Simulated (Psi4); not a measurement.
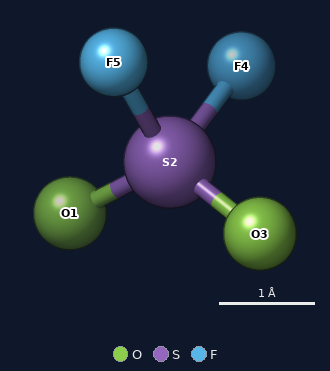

*The structure (ball-and-stick view, seen at a tilt; atoms are numbered from 1 in the order of the input).*

Bond lengths as drawn: F–S 1.54 Å and O–S 1.40 Å.

## Single-point calculation of SO2F2 (charge −1)

SO2F2, charge −1, multiplicity 2, computed with TPSSh/6-311+G**, UKS (Psi4 1.11).

The geometry is that of the parent species in another charge or spin state. The geometry comes from this level: PBE0-D4/def2-TZVP.

Input (f2o2s.py):
```python
import psi4

psi4.set_memory('1600 MB')
psi4.set_num_threads(1)
psi4.core.set_output_file('psi4.out', False)

with open('f2o2s.xyz') as f:
    atoms = ''.join(f.readlines()[2:])
molecule = psi4.geometry('-1 2\n' + atoms + 'symmetry c1')

psi4.set_options({
    'basis': '6-311+G**',
    'reference': 'uks',
    'puream': True,
    'e_convergence': 1e-09,
    'd_convergence': 1e-08,
    'scf_type': 'pk',
    'dft_radial_points': 99,
    'dft_spherical_points': 590,
    'maxiter': 100,
})

e, wfn = psi4.energy("tpssh", molecule=molecule, return_wfn=True)
psi4.oeprop(wfn, "QUADRUPOLE", "MAYER_INDICES", "LOWDIN_CHARGES")
print(f'tpssh energy: {e:.10f} Eh')
```

File f2o2s.xyz:
```
5
F2O2S
O     -0.388200    -0.151100     1.421700
S      0.070900    -0.096900     0.095900
O      1.129600    -0.862200    -0.418700
F     -1.140900    -0.267600    -0.837400
F      0.328600     1.377800    -0.261400
```

Run on 1 thread of Intel Xeon (Granite Rapids), 12 GiB of memory available, shared host.

Launch command:
```bash
python f2o2s.py
```

Log:
```
=> Loading Basis Set <=

    Name: 6-311+G**
    Role: ORBITAL
    Keyword: BASIS

         ---------------------------------------------------------
                                   SCF
                              UKS Reference
                        1 Threads,   1525 MiB Core
         ---------------------------------------------------------

  ==> Geometry <==

    Molecular point group: c1
    Full point group: C1

    Geometry (in Angstrom), charge = -1, multiplicity = 2:

       Center              X                  Y                   Z               Mass
    ------------   -----------------  -----------------  -----------------  -----------------
         O           -0.375381542551    -0.168619705453     1.439024900076    15.994914619570
         S            0.083718457449    -0.114419705453     0.113224900076    31.972071174400
         O            1.142418457449    -0.879719705453    -0.401375099924    15.994914619570
         F           -1.128081542551    -0.285119705453    -0.820075099924    18.998403162730
         F            0.341418457449     1.360280294547    -0.244075099924    18.998403162730

  Running in c1 symmetry.

  Rotational constants: A =      0.17039  B =      0.16831  C =      0.16802 [cm^-1]
  Rotational constants: A =   5108.04209  B =   5045.89519  C =   5037.14986 [MHz]
  Nuclear repulsion =  291.836081150759412

  Charge       = -1
  Multiplicity = 2
  Electrons    = 51
  Nalpha       = 26
  Nbeta        = 25

  ==> Algorithm <==

  SCF Algorithm Type is PK.
  DIIS enabled.
  MOM disabled.
  Fractional occupation disabled.
  Guess Type is SAD.
  Energy threshold   = 1.00e-09
  Density threshold  = 1.00e-08
  Integral threshold = 1.00e-12

  ==> Primary Basis <==

  Basis Set: 6-311+G**
    Blend: 6-311+G**
    Number of shells: 54
    Number of basis functions: 118
    Number of Cartesian functions: 123
    Spherical Harmonics?: true
    Max angular momentum: 2

  ==> DFT Potential <==

   => LibXC <=

    Version 7.1.2

   => Composite Functional: TPSSH <=

    TPSSh Hyb-GGA Exchange-Correlation Functional

    Deriv               =              1
    GGA                 =           TRUE
    Meta                =           TRUE

    Exchange Hybrid     =           TRUE
    MP2 Hybrid          =          FALSE

   => Exchange Functionals <=

    0.9000   Tao, Perdew, Staroverov & Scuseria

   => Exact (HF) Exchange <=

    0.1000               HF

   => Correlation Functionals <=

    1.0000   Tao, Perdew, Staroverov & Scuseria

   => LibXC Density Thresholds  <==

    XC_HYB_MGGA_XC_TPSSH:  1.00E-15

   => Molecular Quadrature <=

    Radial Scheme          =       TREUTLER
    Pruning Scheme         =           NONE
    Nuclear Scheme         =       TREUTLER

    Blocking Scheme        =         OCTREE
    BS radius alpha        =              1
    Pruning alpha          =              1
    Radial Points          =             99
    Spherical Points       =            590
    Total Points           =         283094
    Total Blocks           =           2120
    Max Points             =            256
    Max Functions          =            116
    Weights Tolerance      =       1.00E-15

  ==> Integral Setup <==

  Using in-core PK algorithm.
   Calculation information:
      Number of atoms:                   5
      Number of AO shells:              54
      Number of primitives:            101
      Number of atomic orbitals:       123
      Number of basis functions:       118

      Integral cutoff                 1.00e-12
      Number of threads:                 1

  Performing in-core PK
  Using 49301462 doubles for integral storage.
  We computed 966893 shell quartets total.
  Whereas there are 1103355 unique shell quartets.

  ==> DiskJK: Disk-Based J/K Matrices <==

    J tasked:                  Yes
    K tasked:                  Yes
    wK tasked:                  No
    Memory [MiB]:             1029
    Schwarz Cutoff:          1E-12

  Cached 6.3% of DFT collocation blocks in 0.109 [GiB].

  Minimum eigenvalue in the overlap matrix is 4.5580372629E-04.
  Reciprocal condition number of the overlap matrix is 6.0435439103E-05.
    Using symmetric orthogonalization.

  ==> Pre-Iterations <==

  SCF Guess: Superposition of Atomic Densities via on-the-fly atomic UHF (no occupation information).

   -------------------------
    Irrep   Nso     Nmo
   -------------------------
     A        118     118
   -------------------------
    Total     118     118
   -------------------------

  ==> Iterations <==

                        Total Energy        Delta E     RMS |[F,P]|

   @UKS iter SAD:  -748.87683677595851   -7.48877e+02   0.00000e+00
   @UKS iter   1:  -747.86195784674464    1.01488e+00   9.72100e-03 ADIIS/DIIS
   @UKS iter   2:  -746.58214668526125    1.27981e+00   1.74664e-02 ADIIS/DIIS
   @UKS iter   3:  -748.28628308813461   -1.70414e+00   3.14759e-03 ADIIS/DIIS
   @UKS iter   4:  -748.31670449288220   -3.04214e-02   1.82658e-03 ADIIS/DIIS
   @UKS iter   5:  -748.33170633906070   -1.50018e-02   1.76698e-04 ADIIS/DIIS
   @UKS iter   6:  -748.33185737441522   -1.51035e-04   7.37221e-05 DIIS
   @UKS iter   7:  -748.33188925679565   -3.18824e-05   2.91844e-05 DIIS
   @UKS iter   8:  -748.33189676144411   -7.50465e-06   7.43462e-06 DIIS
   @UKS iter   9:  -748.33189728878904   -5.27345e-07   1.81666e-06 DIIS
   @UKS iter  10:  -748.33189731745711   -2.86681e-08   2.28992e-06 DIIS
   @UKS iter  11:  -748.33189735933001   -4.18729e-08   4.38328e-07 DIIS
   @UKS iter  12:  -748.33189736935253   -1.00225e-08   2.56817e-07 DIIS
   @UKS iter  13:  -748.33189737221880   -2.86627e-09   2.52531e-07 DIIS
   @UKS iter  14:  -748.33189737380530   -1.58650e-09   5.94006e-08 DIIS
   @UKS iter  15:  -748.33189737399505   -1.89743e-10   2.00168e-08 DIIS
   @UKS iter  16:  -748.33189737400846   -1.34150e-11   1.05127e-08 DIIS
   @UKS iter  17:  -748.33189737400971   -1.25056e-12   5.13472e-09 DIIS
  Energy and wave function converged.

  ==> Post-Iterations <==

   Electrons on quadrature grid:
      Nalpha   =   25.9999994614 ; deviation = -5.386e-07
      Nbeta    =   24.9999996988 ; deviation = -3.012e-07
      Ntotal   =   50.9999991602 ; deviation = -8.398e-07

   @Spin Contamination Metric:   3.799369066E-04
   @S^2 Expected:                7.500000000E-01
   @S^2 Observed:                7.503799369E-01
   @S   Expected:                5.000000000E-01
   @S   Observed:                5.000000000E-01

    Orbital Energies [Eh]
    ---------------------

    Alpha Occupied:

       1A    -88.827001     2A    -24.494756     3A    -24.494736
       4A    -18.922780     5A    -18.922769     6A     -7.956348
       7A     -5.906720     8A     -5.906202     9A     -5.903185
      10A     -1.154479    11A     -1.082582    12A     -0.956679
      13A     -0.892704    14A     -0.529222    15A     -0.446628
      16A     -0.382378    17A     -0.368716    18A     -0.320310
      19A     -0.310633    20A     -0.288276    21A     -0.276974
      22A     -0.235823    23A     -0.220860    24A     -0.181575
      25A     -0.166902    26A      0.096364

    Alpha Virtual:

      27A      0.148130    28A      0.152334    29A      0.156327
      30A      0.186658    31A      0.192904    32A      0.235601
      33A      0.288320    34A      0.308939    35A      0.331727
      36A      0.336289    37A      0.339494    38A      0.342930
      39A      0.374195    40A      0.393231    41A      0.407625
      42A      0.421501    43A      0.422422    44A      0.425786
      45A      0.433702    46A      0.462615    47A      0.472112
      48A      0.480857    49A      0.515273    50A      0.552179
      51A      0.559127    52A      0.578366    53A      0.772274
      54A      0.795612    55A      0.954602    56A      1.037819
      57A      1.070868    58A      1.141494    59A      1.184051
      60A      1.216542    61A      1.220678    62A      1.242120
      63A      1.272675    64A      1.302375    65A      1.401769
      66A      1.455450    67A      1.460173    68A      1.512490
      69A      1.531304    70A      1.539194    71A      1.631900
      72A      1.745276    73A      1.866517    74A      1.898692
      75A      1.954769    76A      2.045110    77A      2.139089
      78A      2.922188    79A      2.929480    80A      2.947680
      81A      2.980813    82A      2.988703    83A      3.098559
      84A      3.117242    85A      3.286485    86A      3.627032
      87A      3.743403    88A      3.868180    89A      3.877752
      90A      3.885346    91A      3.889276    92A      3.893910
      93A      3.906566    94A      3.978400    95A      4.076715
      96A      4.292110    97A      4.389047    98A      5.096887
      99A      5.099473   100A      5.129728   101A      5.135498
     102A      5.322684   103A      5.456753   104A      6.342320
     105A      6.413112   106A      6.432202   107A      6.470636
     108A      6.502062   109A      6.539906   110A      8.260265
     111A     17.339160   112A     17.434162   113A     17.641945
     114A     50.156164   115A     50.202084   116A     67.106631
     117A     67.132842   118A    189.680920

    Beta Occupied:

       1A    -88.825999     2A    -24.492625     3A    -24.492605
       4A    -18.920961     5A    -18.920950     6A     -7.954989
       7A     -5.905436     8A     -5.904877     9A     -5.902248
      10A     -1.148982    11A     -1.077675    12A     -0.951545
      13A     -0.887418    14A     -0.524647    15A     -0.441781
      16A     -0.379580    17A     -0.366167    18A     -0.317559
      19A     -0.308158    20A     -0.284670    21A     -0.273905
      22A     -0.232564    23A     -0.217586    24A     -0.180095
      25A     -0.164851

    Beta Virtual:

      26A      0.123146    27A      0.159701    28A      0.165021
      29A      0.169497    30A      0.196592    31A      0.207407
      32A      0.245368    33A      0.294935    34A      0.314469
      35A      0.330254    36A      0.340789    37A      0.343597
      38A      0.343842    39A      0.374114    40A      0.393601
      41A      0.408382    42A      0.424582    43A      0.425647
      44A      0.426570    45A      0.431483    46A      0.462351
      47A      0.471331    48A      0.480506    49A      0.516310
      50A      0.552033    51A      0.559758    52A      0.578518
      53A      0.779409    54A      0.800587    55A      0.958500
      56A      1.047990    57A      1.074850    58A      1.146346
      59A      1.188025    60A      1.220403    61A      1.224060
      62A      1.245220    63A      1.279612    64A      1.308116
      65A      1.405899    66A      1.460732    67A      1.462952
      68A      1.514200    69A      1.535472    70A      1.542238
      71A      1.631135    72A      1.746975    73A      1.873234
      74A      1.903689    75A      1.960142    76A      2.046356
      77A      2.140944    78A      2.923106    79A      2.930455
      80A      2.948646    81A      2.981651    82A      2.991571
      83A      3.102066    84A      3.120584    85A      3.290277
      86A      3.630591    87A      3.747835    88A      3.870178
      89A      3.880058    90A      3.887287    91A      3.892488
      92A      3.895831    93A      3.910383    94A      3.982519
      95A      4.080753    96A      4.296484    97A      4.393892
      98A      5.098581    99A      5.100925   100A      5.131330
     101A      5.136830   102A      5.326498   103A      5.460820
     104A      6.344731   105A      6.415198   106A      6.435850
     107A      6.472584   108A      6.506401   109A      6.543263
     110A      8.263992   111A     17.340955   112A     17.435757
     113A     17.642854   114A     50.158619   115A     50.204549
     116A     67.109486   117A     67.135697   118A    189.682435

    Final Occupation by Irrep:
              A
    DOCC [    25 ]
    SOCC [     1 ]
    NA   [    26 ]
    NB   [    25 ]

  @UKS Final Energy:  -748.33189737400971

   => Energetics <=

    Nuclear Repulsion Energy =            291.8360811507594121
    One-Electron Energy =               -1622.6429329287777819
    Two-Electron Energy =                 640.4734681560184981
    DFT Exchange-Correlation Energy =     -57.9985137520097638
    Empirical Dispersion Energy =           0.0000000000000000
    VV10 Nonlocal Energy =                  0.0000000000000000
    Total Energy =                       -748.3318973740097135

  UHF NO Occupations:
  HONO-2 :   24  A 1.9999645
  HONO-1 :   25  A 1.9999146
  HONO-0 :   26  A 1.0000000
  LUNO+0 :   27  A 0.0000854
  LUNO+1 :   28  A 0.0000355
  LUNO+2 :   29  A 0.0000196
  LUNO+3 :   30  A 0.0000180

Computation Completed

Properties will be evaluated at   0.000000,   0.000000,   0.000000 [a0]

Properties computed using the SCF density matrix

 Multipole Moments:

 ------------------------------------------------------------------------------------
     Multipole            Electronic (a.u.)      Nuclear  (a.u.)        Total (a.u.)
 ------------------------------------------------------------------------------------

 L = 1.  Multiply by 2.5417464519 to convert [e a0] to [Debye]
 Dipole X            :         -0.8457166            0.7479968           -0.0977198
 Dipole Y            :          1.1562471           -1.0223140            0.1339331
 Dipole Z            :         -1.1439951            1.0118444           -0.1321507
 Magnitude           :                                                    0.2120166

 ------------------------------------------------------------------------------------

	total time  =         60 seconds =       1.00 minutes

Properties will be evaluated at   0.000000,   0.000000,   0.000000 [a0]
OEProp: No title given, name of density matrix used for the following properties is 'SCF alpha density'

 Multipole Moments:

 ------------------------------------------------------------------------------------
     Multipole            Electronic (a.u.)      Nuclear  (a.u.)        Total (a.u.)
 ------------------------------------------------------------------------------------

 L = 1.  Multiply by 2.5417464519 to convert [e a0] to [Debye]
 Dipole X            :         -0.8457166            0.7479968           -0.0977198
 Dipole Y            :          1.1562471           -1.0223140            0.1339331
 Dipole Z            :         -1.1439951            1.0118444           -0.1321507
 Magnitude           :                                                    0.2120166

 L = 2.  Multiply by 1.3450342976 to convert [e a0^2] to [Debye ang]
 Quadrupole XX       :       -123.0484743           86.3576364          -36.6908379
 Quadrupole XY       :          2.7821604           -2.1868751            0.5952853
 Quadrupole XZ       :          1.6947431           -0.9359436            0.7587995
 Quadrupole YY       :       -121.9552066           85.7522881          -36.2029185
 Quadrupole YZ       :          0.5800647           -0.7406543           -0.1605895
 Quadrupole ZZ       :       -125.2261032           88.0236681          -37.2024351
 Traceless XX        :          0.3614538           -0.3535612            0.0078926
 Traceless YY        :          1.4547214           -0.9589094            0.4958120
 Traceless ZZ        :         -1.8161752            1.3124706           -0.5037046

 ------------------------------------------------------------------------------------
  Lowdin Charges: (a.u.)
   Center  Symbol    Alpha    Beta     Spin     Total
       1     O     4.31907  4.24925  0.06983 -0.56832
       2     S     7.90511  7.21241  0.69270  0.88249
       3     O     4.31906  4.24923  0.06983 -0.56828
       4     F     4.72837  4.64455  0.08382 -0.37292
       5     F     4.72840  4.64457  0.08383 -0.37296

  Total alpha = 26.00000, Total beta = 25.00000, Total charge = -1.00000

  Mayer Bond Indices:

  Total Bond Index:
  Irrep: 1 Size: 5 x 5

                 1                   2                   3                   4                   5

    1     0.00000000000000    -0.66011858941342     0.35361726296164     0.12361852856323     0.12362506664553
    2    -0.66011858941342     0.00000000000000    -0.66058090549919     0.13149282462195     0.13137308231178
    3     0.35361726296164    -0.66058090549919     0.00000000000000     0.12365532524901     0.12367072734957
    4     0.12361852856323     0.13149282462195     0.12365532524901     0.00000000000000     0.07266707859593
    5     0.12362506664553     0.13137308231178     0.12367072734957     0.07266707859593     0.00000000000000

  Alpha Contribution:
  Irrep: 1 Size: 5 x 5

                 1                   2                   3                   4                   5

    1     0.00000000000000    -1.65820797706348     0.42393517710644     0.14297553950185     0.14299679004760
    2    -1.65820797706348     0.00000000000000    -1.65866713266557    -0.41598189990346    -0.41609055294251
    3     0.42393517710644    -1.65866713266557     0.00000000000000     0.14301526316900     0.14302575826626
    4     0.14297553950185    -0.41598189990346     0.14301526316900     0.00000000000000     0.06522457137828
    5     0.14299679004760    -0.41609055294251     0.14302575826626     0.06522457137828     0.00000000000000

  Beta Contribution:
  Irrep: 1 Size: 5 x 5

                 1                   2                   3                   4                   5

    1     0.00000000000000     0.99808938765006    -0.07031791414480    -0.01935701093862    -0.01937172340207
    2     0.99808938765006     0.00000000000000     0.99808622716638     0.54747472452540     0.54746363525430
    3    -0.07031791414480     0.99808622716638     0.00000000000000    -0.01935993791999    -0.01935503091669
    4    -0.01935701093862     0.54747472452540    -0.01935993791999     0.00000000000000     0.00744250721765
    5    -0.01937172340207     0.54746363525430    -0.01935503091669     0.00744250721765     0.00000000000000

  Atomic Valences:

 #  #
 Irrep: 1
      1:   -0.059257731243022
      2:   -1.057833587978881
      3:   -0.059637589938974
      4:    0.451433757030109
      5:    0.451335954902805
```

Standard output:
```
tpssh energy: -748.3318973740 Eh
```

Key numbers:

- outcome: converged
- total energy: −748.331897 hartree
- basis functions: 118
- ⟨S²⟩: 0.750
- wall time: 60 s
- peak memory: 0.71 GiB

Remarks:

Further notes kept with the run: unbound anion.
